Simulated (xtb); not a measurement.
# Frequency calculation, with input and output: SiH3O3 (part 1 of 2)

System: SiH3O3, multiplicity 2, SMILES [O][SiH](O)O.
Method: GFN2-xTB, ALPB solvent ch2cl2 (xtb 6.7.1 later snapshot).

The geometry was optimised with GFN2-xTB/ALPB(ch2cl2).

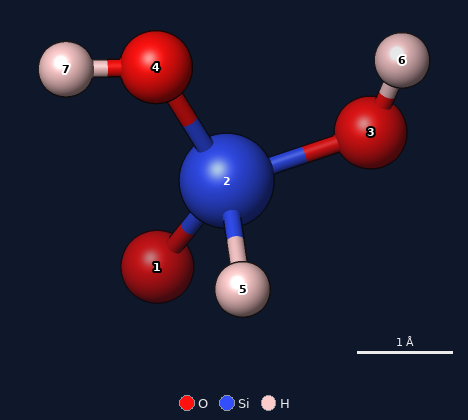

Figure 1. The input geometry (ball-and-stick view, seen at a tilt; atoms are numbered from 1 in the order of the input).

## Input file (input.xyz)
```
7
H3O3Si
O     -1.731937    -0.798610     0.085642
Si    -0.334587    -0.143257     0.128129
O      0.758660    -0.538144     1.252389
O      0.518220     0.228177    -1.211194
H     -0.898449     1.185743     0.636022
H      1.683556    -0.341390     1.107455
H      0.065837     0.339381    -2.043943
```

## File input.inp
```
$chrg 0
$spin 1
$hess
   modify mass: 3,17.99916
   modify mass: 4,17.99916
$end
```

Hardware: 1 thread of Arm Neoverse N1, 98 GiB of memory available, shared host.

Command:
```bash
xtb input.xyz --hess --input input.inp --alpb ch2cl2 -P 1 > xtb.out
```

## Output
```
* xtb version 6.7.1
   ID    Z sym.   atoms
    1    8 O      1, 3, 4
    2   14 Si     2
    3    1 H      5-7
mass of atom  3  changed to 17.999160000000000
mass of atom  4  changed to 17.999160000000000

           -------------------------------------------------
          |                Calculation Setup                |
           -------------------------------------------------

          program call               : xtb input.xyz --hess --input input.inp --alpb ch2cl2 -P 1
          coordinate file            : input.xyz
          omp threads                :                     1

           -------------------------------------------------
          |                 G F N 2 - x T B                 |
           -------------------------------------------------

      * Hamiltonian:
        H0-scaling (s, p, d)           1.850000    2.230000    2.230000
        zeta-weighting                 0.500000
      * Dispersion:
        s8                             2.700000
        a1                             0.520000
        a2                             5.000000
        s9                             5.000000
      * Repulsion:
        kExp                           1.500000    1.000000
        rExp                           1.000000
      * Coulomb:
        alpha                          2.000000
        third order                    shell-resolved
        anisotropic                    true
        a3                             3.000000
        a5                             4.000000
        cn-shift                       1.200000
        cn-exp                         4.000000
        max-rad                        5.000000

      * Solvation model:               ALPB
        Solvent                        ch2cl2
        Parameter file                 internal GFN2-xTB/ALPB
        Dielectric constant                8.9300E+00
        Reference state                gsolv [1 M gas/solution]
        Free energy shift                  4.1487E-03 Eh       2.6033E+00 kcal/mol
        Temperature                        2.9815E+02 K
        Density                            1.3300E+00 kg/L
        Solvent mass                       8.4930E+01 g/mol
        Interaction kernel             P16
        Born radius scaling (c1)           1.5691E+00
        Born radii integrator          GBOBC
        Born offset                        0.0000E+00 a0       0.0000E+00 AA
        H-bond correction              false
        Ion screening                  false
        Surface tension                    1.0000E-05 Eh       1.5569E+01 dyn/cm
        Grid points                               230 per atom

          ...................................................
          :                      SETUP                      :
          :.................................................:
          :  # basis functions                  25          :
          :  # atomic orbitals                  24          :
          :  # shells                           12          :
          :  # electrons                        25          :
          :  max. iterations                   250          :
          :  Hamiltonian                  GFN2-xTB          :
          :  restarted?                      false          :
          :  GBSA solvation                   true          :
          :  PC potential                    false          :
          :  electronic temp.          300.0000000     K    :
          :  accuracy                    1.0000000          :
          :  -> integral cutoff          0.2500000E+02      :
          :  -> integral neglect         0.1000000E-07      :
          :  -> SCF convergence          0.1000000E-05 Eh   :
          :  -> wf. convergence          0.1000000E-03 e    :
          :  Broyden damping             0.4000000          :
          :  net charge                          0          :
          :  unpaired electrons                  1          :
          ...................................................

 iter      E             dE          RMSdq      gap      omega  full diag
   1    -15.5540313 -0.155540E+02  0.773E+00    8.72       0.0  T
   2    -15.5984565 -0.444252E-01  0.500E+00    8.05       1.0  T
   3    -15.5986121 -0.155556E-03  0.239E+00    8.30       1.0  T
   4    -15.6034850 -0.487294E-02  0.132E+00    7.74       1.0  T
   5    -15.6024760  0.100909E-02  0.930E-01    8.27       1.0  T
   6    -15.6073949 -0.491896E-02  0.537E-01    8.15       1.0  T
   7    -15.6086528 -0.125786E-02  0.312E-01    8.09       1.0  T
   8    -15.6091981 -0.545303E-03  0.210E-02    8.03       1.8  T
   9    -15.6092009 -0.284244E-05  0.531E-03    8.02       7.1  T
  10    -15.6092009  0.905564E-08  0.240E-03    8.02      15.7  T
  11    -15.6092009 -0.286340E-08  0.148E-03    8.02      25.5  T
  12    -15.6092009 -0.135047E-07  0.280E-04    8.02     134.8  T
  13    -15.6092009 -0.362114E-09  0.106E-04    8.02     356.0  T

   *** convergence criteria satisfied after 13 iterations ***

         #    Occupation            Energy/Eh            Energy/eV
      -------------------------------------------------------------
         1        2.0000           -0.8060177             -21.9329
       ...           ...                  ...                  ...
         7        2.0000           -0.5140553             -13.9882
         8        2.0000           -0.5039363             -13.7128
         9        2.0000           -0.4901568             -13.3378
        10        2.0000           -0.4847252             -13.1900
        11        2.0000           -0.4625794             -12.5874
        12        2.0000           -0.4514895             -12.2857
        13        1.0000           -0.4174218             -11.3586 (HOMO)
        14                         -0.1225452              -3.3346 (LUMO)
        15                         -0.0802054              -2.1825
        16                         -0.0418891              -1.1399
        17                          0.0435758               1.1858
        18                          0.0822550               2.2383
       ...                                ...                  ...
        24                          0.9001768              24.4951
      -------------------------------------------------------------
                  HL-Gap            0.2948766 Eh            8.0240 eV
             Fermi-level           -0.3522196 Eh           -9.5844 eV

 SCC (total)                   0 d,  0 h,  0 min,  0.006 sec
 SCC setup                      ...        0 min,  0.000 sec (  4.121%)
 Dispersion                     ...        0 min,  0.000 sec (  3.237%)
 classical contributions        ...        0 min,  0.000 sec (  0.154%)
 integral evaluation            ...        0 min,  0.001 sec ( 11.195%)
 iterations                     ...        0 min,  0.004 sec ( 59.019%)
 molecular gradient             ...        0 min,  0.001 sec ( 20.085%)
 printout                       ...        0 min,  0.000 sec (  1.829%)

         :::::::::::::::::::::::::::::::::::::::::::::::::::::
         ::                     SUMMARY                     ::
         :::::::::::::::::::::::::::::::::::::::::::::::::::::
         :: total energy             -15.514904651685 Eh    ::
         :: w/o Gsasa/hb/shift       -15.512678047388 Eh    ::
         :: gradient norm              0.000079996223 Eh/a0 ::
         :: HOMO-LUMO gap              8.024001387058 eV    ::
         ::.................................................::
         :: SCC energy               -15.609200057730 Eh    ::
         :: -> isotropic ES            0.089381333900 Eh    ::
         :: -> anisotropic ES          0.004210313351 Eh    ::
         :: -> anisotropic XC         -0.001761403257 Eh    ::
         :: -> dispersion             -0.002900711380 Eh    ::
         :: -> Gsolv                  -0.007836876634 Eh    ::
         ::    -> Gelec               -0.005610272337 Eh    ::
         ::    -> Gsasa               -0.006375301658 Eh    ::
         ::    -> Ghb                  0.000000000000 Eh    ::
         ::    -> Gshift               0.004148697361 Eh    ::
         :: repulsion energy           0.094295406046 Eh    ::
         :: add. restraining           0.000000000000 Eh    ::
         :: total charge               0.000000000000 e     ::
         :::::::::::::::::::::::::::::::::::::::::::::::::::::

           -------------------------------------------------
          |                Numerical Hessian                |
           -------------------------------------------------
step length          :   0.00500
SCC accuracy         :   0.30000
Hessian scale factor :   1.00000
frozen atoms in %    :   0.00000    0
RMS gradient         :   0.00008
estimated CPU  time      0.00 min

writing file <hessian>, containing the non-mass-weighted Hessian matrix in atomic units (Eₕ/Bohr²).

 projected vibrational frequencies (cm⁻¹)
eigval :       -0.00    -0.00    -0.00    -0.00     0.00     0.00
eigval :      245.41   252.48   312.19   316.88   364.45   475.40
eigval :      494.58   761.39   798.07   813.23   895.10  1186.61
eigval :     1590.96  3612.91  3653.61
           -------------------------------------------------
          |                Property Printout                |
           -------------------------------------------------

    * Orbital Energies and Occupations
```

Time and hardware: the xtb run behind this (7 atoms in its input) needed 0.17 s on one thread of Arm Neoverse N1. The machine was shared with other jobs.
